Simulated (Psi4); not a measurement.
# Geometry relaxation of CHF3 (part 1 of 4)

- system: CHF3, SMILES FC(F)F
- method: HF/6-31+G**, RHF (Psi4 1.11)

The geometry comes from this level: PBE0-D4/def2-TZVP.

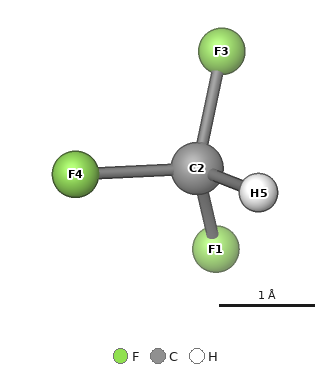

Figure 1. The input geometry (ball-and-stick view, seen at a tilt; atoms are numbered from 1 in the order of the input). Bond lengths as drawn: C–F 1.33 Å and C–H 1.09 Å.

## The input (chf3.py)
```python
import psi4

psi4.set_memory(1600000000)
psi4.set_num_threads(1)
psi4.set_output_file('psi4.out', False)

molecule = psi4.geometry("""
F     -0.668650    -0.329700     1.079190
C      0.019500     0.056360     0.006820
F      1.047350    -0.773770    -0.157470
F     -0.772570    -0.035090    -1.059420
H      0.374370     1.082210     0.130870
symmetry c1
""")

psi4.set_options({
    'puream': True,
    'scf_type': 'pk',
    'g_convergence': 'gau_tight',
    'geom_maxiter': 50,
})

e, wfn = psi4.optimize('hf/6-31+G**', return_wfn=True)
print(f'total energy {e:.8f} hartree = {e * 27.211386:.5f} eV')
print(molecule.to_string(dtype='xyz', units='Angstrom'))
for k, v in sorted(psi4.core.scalar_variables().items()):
    print(f'{k:45s} {v:18.10f}')
```

Machine: 1 thread of Intel Xeon @ 2.50GHz (Skylake/Cascade Lake), 16 GiB of memory available, shared host.

Launched with:
```bash
python chf3.py
```

## The program's output
```
Psi4 1.11 release

gradient() will perform analytic gradient computation.

   => Loading Basis Set <=

    Name: 6-31+G**
    Role: ORBITAL
    Keyword: BASIS

         ---------------------------------------------------------
                                   SCF
                              RHF Reference
                        1 Threads,   1525 MiB Core
         ---------------------------------------------------------

  ==> Geometry <==

    Molecular point group: c1
    Full point group: C1

    Geometry (in Angstrom), charge = 0, multiplicity = 1:

       Center              X                  Y                   Z               Mass
    ------------   -----------------  -----------------  -----------------  -----------------
         F           -0.570488518238    -0.045943392691     1.113507741652    18.998403162730
         C            0.117661481762     0.340116607309     0.041137741652    12.000000000000
         F            1.145511481762    -0.490013392691    -0.123152258348    18.998403162730
         F           -0.674408518238     0.248666607309    -1.025102258348    18.998403162730
         H            0.472531481762     1.365966607309     0.165187741652     1.007825032230

  Running in c1 symmetry.

  Rotational constants: A =      0.34634  B =      0.34634  C =      0.18995 [cm^-1]
  Rotational constants: A =  10383.15906  B =  10382.94426  C =   5694.66968 [MHz]
  Nuclear repulsion =  133.952934315841190

  Charge       = 0
  Multiplicity = 1
  Electrons    = 34
  Nalpha       = 17
  Nbeta        = 17

  ==> Algorithm <==

  SCF Algorithm Type is PK.
  DIIS enabled.
  MOM disabled.
  Fractional occupation disabled.
  Guess Type is SAD.
  Energy threshold   = 1.00e-08
  Density threshold  = 1.00e-08
  Integral threshold = 1.00e-12

  ==> Primary Basis <==

  Basis Set: 6-31+G**
    Blend: 6-31+G**
    Number of shells: 35
    Number of basis functions: 77
    Number of Cartesian functions: 81
    Spherical Harmonics?: true
    Max angular momentum: 2

  ==> Integral Setup <==

  Using in-core PK algorithm.
   Calculation information:
      Number of atoms:                   5
      Number of AO shells:              35
      Number of primitives:             73
      Number of atomic orbitals:        81
      Number of basis functions:        77

      Integral cutoff                 1.00e-12
      Number of threads:                 1

  Performing in-core PK
  Using 9021012 doubles for integral storage.
  We computed 196381 shell quartets total.
  Whereas there are 198765 unique shell quartets.

  ==> DiskJK: Disk-Based J/K Matrices <==

    J tasked:                  Yes
    K tasked:                  Yes
    wK tasked:                  No
    Memory [MiB]:             1144
    Schwarz Cutoff:          1E-12

  Minimum eigenvalue in the overlap matrix is 4.1009208212E-03.
  Reciprocal condition number of the overlap matrix is 6.0609073532E-04.
    Using symmetric orthogonalization.

  ==> Pre-Iterations <==

  SCF Guess: Superposition of Atomic Densities via on-the-fly atomic UHF (no occupation information).

   -------------------------
    Irrep   Nso     Nmo
   -------------------------
     A         77      77
   -------------------------
    Total      77      77
   -------------------------

  ==> Iterations <==

                        Total Energy        Delta E     RMS |[F,P]|

   @RHF iter SAD:  -336.20675890017634   -3.36207e+02   0.00000e+00
   @RHF iter   1:  -336.69603262322937   -4.89274e-01   6.18653e-03 DIIS/ADIIS
   @RHF iter   2:  -336.75798570684174   -6.19531e-02   3.64297e-03 DIIS/ADIIS
   @RHF iter   3:  -336.78261810114060   -2.46324e-02   4.17811e-04 DIIS/ADIIS
   @RHF iter   4:  -336.78332939889265   -7.11298e-04   1.03023e-04 DIIS/ADIIS
   @RHF iter   5:  -336.78337794202127   -4.85431e-05   2.82663e-05 DIIS
   @RHF iter   6:  -336.78338285377811   -4.91176e-06   3.60824e-06 DIIS
   @RHF iter   7:  -336.78338294502055   -9.12424e-08   6.31161e-07 DIIS
   @RHF iter   8:  -336.78338294789381   -2.87326e-09   9.97673e-08 DIIS
   @RHF iter   9:  -336.78338294796424   -7.04290e-11   2.24105e-08 DIIS
   @RHF iter  10:  -336.78338294796760   -3.35376e-12   5.20366e-09 DIIS
  Energy and wave function converged.

  ==> Post-Iterations <==

    Orbital Energies [Eh]
    ---------------------

    Doubly Occupied:

       1A    -26.356697     2A    -26.356695     3A    -26.356683
       4A    -11.522269     5A     -1.746302     6A     -1.649470
       7A     -1.649467     8A     -0.996654     9A     -0.854724
      10A     -0.833646    11A     -0.833646    12A     -0.718011
      13A     -0.718011    14A     -0.674377    15A     -0.674376
      16A     -0.657450    17A     -0.600895

    Virtual:

      18A      0.074355    19A      0.099969    20A      0.099969
      21A      0.103361    22A      0.313687    23A      0.313687
      24A      0.321317    25A      0.333725    26A      0.333726
      27A      0.359672    28A      0.388948    29A      0.388949
      30A      0.398108    31A      0.417203    32A      0.429871
      33A      0.439293    34A      0.439293    35A      0.528176
      36A      0.539512    37A      0.539513    38A      0.896685
      39A      0.896688    40A      0.993701    41A      1.093276
      42A      1.431857    43A      1.431861    44A      1.480726
      45A      1.799003    46A      1.799006    47A      1.829613
      48A      1.845041    49A      1.845043    50A      1.901925
      51A      1.927131    52A      1.927131    53A      1.930513
      54A      2.018168    55A      2.065267    56A      2.065275
      57A      2.101565    58A      2.119987    59A      2.119989
      60A      2.281729    61A      2.281734    62A      2.312068
      63A      2.346459    64A      2.346460    65A      2.368923
      66A      2.416295    67A      2.416303    68A      2.573025
      69A      2.923600    70A      2.923625    71A      2.958509
      72A      3.169794    73A      3.169795    74A      3.464332
      75A      3.464338    76A      3.569691    77A      3.675084

    Final Occupation by Irrep:
              A
    DOCC [    17 ]
    NA   [    17 ]
    NB   [    17 ]

  @RHF Final Energy:  -336.78338294796760

   => Energetics <=

    Nuclear Repulsion Energy =            133.9529343158411905
    One-Electron Energy =                -735.0738899001756863
    Two-Electron Energy =                 264.3375726363669287
    Total Energy =                       -336.7833829479675956

Computation Completed

Properties will be evaluated at   0.000000,   0.000000,   0.000000 [a0]

Properties computed using the SCF density matrix

 Multipole Moments:

 ------------------------------------------------------------------------------------
     Multipole            Electronic (a.u.)      Nuclear  (a.u.)        Total (a.u.)
 ------------------------------------------------------------------------------------

 L = 1.  Multiply by 2.5417464519 to convert [e a0] to [Debye]
 Dipole X            :         -0.2914743            0.5367396            0.2452653
 Dipole Y            :         -0.8426055            1.5515684            0.7089630
 Dipole Z            :         -0.1018725            0.1876370            0.0857645
 Magnitude           :                                                    0.7550756

 ------------------------------------------------------------------------------------

	total time  =          1 seconds =       0.02 minutes

         ------------------------------------------------------------
                                   SCF GRAD
         ------------------------------------------------------------

  ==> Geometry <==

    Molecular point group: c1
    Full point group: C1

    Geometry (in Angstrom), charge = 0, multiplicity = 1:

       Center              X                  Y                   Z               Mass
    ------------   -----------------  -----------------  -----------------  -----------------
         F           -0.570488518238    -0.045943392691     1.113507741652    18.998403162730
         C            0.117661481762     0.340116607309     0.041137741652    12.000000000000
         F            1.145511481762    -0.490013392691    -0.123152258348    18.998403162730
         F           -0.674408518238     0.248666607309    -1.025102258348    18.998403162730
         H            0.472531481762     1.365966607309     0.165187741652     1.007825032230

  Nuclear repulsion =  133.952934315841190

  ==> Basis Set <==

  Basis Set: 6-31+G**
    Blend: 6-31+G**
    Number of shells: 35
    Number of basis functions: 77
    Number of Cartesian functions: 81
    Spherical Harmonics?: true
    Max angular momentum: 2

  ==> DirectJKGrad: Integral-Direct SCF Gradients <==

    Gradient:                    1
    J tasked:                  Yes
    K tasked:                  Yes
    wK tasked:                  No
    Integrals threads:           1
    Schwarz Cutoff:          1E-12

  -Total Gradient:
     Atom            X                  Y                   Z
    ------   -----------------  -----------------  -----------------
       1       -0.007380961283    -0.002842543758     0.012568184857
       2       -0.000624417859    -0.001814084169    -0.000211466464
       3        0.012419655890    -0.007968070122    -0.001699306806
       4       -0.008585502049     0.000560170339    -0.012113558008
       5        0.004171225300     0.012064527710     0.001456146420

	total time  =          2 seconds =       0.03 minutes

    			-----------------------------------------

    			 OPTKING 3.0: for geometry optimizations

    			        with contributions from

    			-----------------------------------------

	                            ===> Fragment 1 <==

	 Z (Atomic Numbers)          Masses                          Geom
	       9.000000            18.998403         -1.07806706 -0.08682043  2.10422467
	       6.000000            12.000000          0.22234798  0.64272724  0.07773907
	       9.000000            18.998403          2.16470297 -0.92599111 -0.23272404
	       9.000000            18.998403         -1.27444740  0.46991178 -1.93716252
	       1.000000             1.007825          0.89295509  2.58130278  0.31215959

	 - Coordinate -           - BOHR/RAD -       - ANG/DEG -
	 R(1,2)           =         2.515942           1.331379
	 R(2,3)           =         2.515951           1.331384
	 R(2,4)           =         2.515967           1.331392
	 R(2,5)           =         2.064641           1.092561
	 B(1,2,3)         =         1.894020         108.519358
	 B(1,2,4)         =         1.894030         108.519948
	 B(1,2,5)         =         1.926975         110.407506
	 B(3,2,4)         =         1.894033         108.520070
	 B(3,2,5)         =         1.926973         110.407430
	 B(4,2,5)         =         1.926932         110.405065
	 O(1,2,3,4)       =        -0.995854         -57.058207
	 O(1,2,3,5)       =         0.946999          54.259068
	 O(1,2,4,5)       =        -0.947010         -54.259700
	 O(3,2,1,4)       =         0.995852          57.058144
	 O(3,2,1,5)       =        -0.947000         -54.259108
	 O(3,2,4,5)       =         0.947010          54.259658
	 O(4,2,1,3)       =        -0.995847         -57.057839
	 O(4,2,1,5)       =         0.947032          54.260963
	 O(4,2,3,5)       =        -0.947031         -54.260880
	 O(5,2,1,3)       =         0.931085          53.347226
	 O(5,2,1,4)       =        -0.931121         -53.349286
	 O(5,2,3,4)       =         0.931121          53.349300

	        --- Internal Coordinate Step in ANG or DEG, aJ/ANG or AJ/DEG ---
	-------------------------------------------------------------------------------
	           Coordinate      Previous         Force          Change          New
	           ----------      --------        ------          ------        ------
	               R(1,2)       1.33138       -0.12162       -0.01316       1.31822
	               R(2,3)       1.33138       -0.12165       -0.01317       1.31822
	               R(2,4)       1.33139       -0.12169       -0.01317       1.31822
	               R(2,5)       1.09256       -0.10585       -0.01960       1.07296
	             B(1,2,3)     108.51936       -0.00003       -0.29887     108.22049
	             B(1,2,4)     108.51995       -0.00003       -0.29989     108.22006
	             B(1,2,5)     110.40751        0.00003        0.28776     110.69526
	             B(3,2,4)     108.52007       -0.00003       -0.30011     108.21996
	             B(3,2,5)     110.40743        0.00003        0.28772     110.69515
	             B(4,2,5)     110.40506        0.00003        0.28962     110.69468
	           O(1,2,3,4)     -57.05821       -0.00007       -0.70918     -57.76739
	           O(1,2,3,5)      54.25907       -0.00001       -0.14961      54.10946
	           O(1,2,4,5)     -54.25970        0.00001        0.14957     -54.11013
	           O(3,2,1,4)      57.05814        0.00007        0.70930      57.76744
	           O(3,2,1,5)     -54.25911        0.00001        0.14959     -54.10952
	           O(3,2,4,5)      54.25966       -0.00001       -0.14930      54.11035
	           O(4,2,1,3)     -57.05784       -0.00007       -0.70982     -57.76766
	           O(4,2,1,5)      54.26096       -0.00001       -0.15053      54.11044
	           O(4,2,3,5)     -54.26088        0.00001        0.15028     -54.11060
	           O(5,2,1,3)      53.34723       -0.00004       -0.42021      52.92702
	           O(5,2,1,4)     -53.34929        0.00004        0.42158     -52.92771
	           O(5,2,3,4)      53.34930       -0.00004       -0.42142      52.92788
	-------------------------------------------------------------------------------

	                                 ==> Convergence Check <==

	Measures of convergence in internal coordinates in au.

	Criteria marked as inactive (o), active & met (*), and active & unmet ( ).

	----------------------------------------------------------------------------------------------~
	   Step    Total Energy     Delta E     Max Force     RMS Force      Max Disp      RMS Disp   ~
	----------------------------------------------------------------------------------------------~
	  Convergence Criteria              o    1.50e-05 *    1.00e-05 *    6.00e-05 *    4.00e-05 *~
	----------------------------------------------------------------------------------------------~
	     1    -336.78338295   -3.37e+02 o    1.48e-02      6.12e-03      3.70e-02      1.36e-02    ~
	----------------------------------------------------------------------------------------------

Next Geometry in Ang
	Fragment 1 (Ang)

	    F  -0.5631157018  -0.0434497576   1.1006531213
	    C   0.1192493280   0.3447119445   0.0416911207
	    F   1.1327194549  -0.4823002593  -0.1214785478
	    F  -0.6658056293   0.2476796615  -1.0128136599
	    H   0.4677599571   1.3521514475   0.1635266739

    Structure for next step:
    Molecular point group: c1
    Full point group: C1

    Geometry (in Angstrom), charge = 0, multiplicity = 1:

    F           -0.564183228418    -0.046540804859     1.100281554552
    C            0.118181801396     0.341620897215     0.041319553936
    F            1.131651928349    -0.485391306614    -0.121850114498
    F           -0.666873155895     0.244588614172    -1.013185226609
    H            0.466692430540     1.349060400230     0.163155107199

gradient() will perform analytic gradient computation.

  ==> Geometry <==

    Molecular point group: c1
    Full point group: C1

    Geometry (in Angstrom), charge = 0, multiplicity = 1:

       Center              X                  Y                   Z               Mass
    ------------   -----------------  -----------------  -----------------  -----------------
         F           -0.564183228418    -0.046540804859     1.100281554552    18.998403162730
         C            0.118181801396     0.341620897215     0.041319553936    12.000000000000
         F            1.131651928349    -0.485391306614    -0.121850114498    18.998403162730
         F           -0.666873155895     0.244588614172    -1.013185226609    18.998403162730
         H            0.466692430540     1.349060400230     0.163155107199     1.007825032230

  Running in c1 symmetry.

  Rotational constants: A =      0.35417  B =      0.35417  C =      0.19450 [cm^-1]
  Rotational constants: A =  10617.67073  B =  10617.64197  C =   5830.96537 [MHz]
  Nuclear repulsion =  135.441250195072314

  Charge       = 0
  Multiplicity = 1
  Electrons    = 34
  Nalpha       = 17
  Nbeta        = 17

  ==> Algorithm <==

  SCF Algorithm Type is PK.
  DIIS enabled.
  MOM disabled.
  Fractional occupation disabled.
  Guess Type is READ.
  Energy threshold   = 1.00e-08
  Density threshold  = 1.00e-08
  Integral threshold = 1.00e-12

   => Loading Basis Set <=

    Name: 6-31+G**
    Role: ORBITAL
    Keyword: BASIS

  Reading orbitals from file scr/output.180.npy, no projection.

  ==> Integral Setup <==

  Using in-core PK algorithm.
   Calculation information:
      Number of atoms:                   5
      Number of AO shells:              35
      Number of primitives:             73
      Number of atomic orbitals:        81
      Number of basis functions:        77

      Integral cutoff                 1.00e-12
      Number of threads:                 1

  Performing in-core PK
  Using 9021012 doubles for integral storage.
  We computed 196441 shell quartets total.
  Whereas there are 198765 unique shell quartets.

  ==> DiskJK: Disk-Based J/K Matrices <==
```

The Psi4 run behind this (5 atoms in its input) took 16 s of wall time on one thread of Intel Xeon Platinum 8259CL (Skylake/Cascade Lake). The machine was shared, so the time is rough.
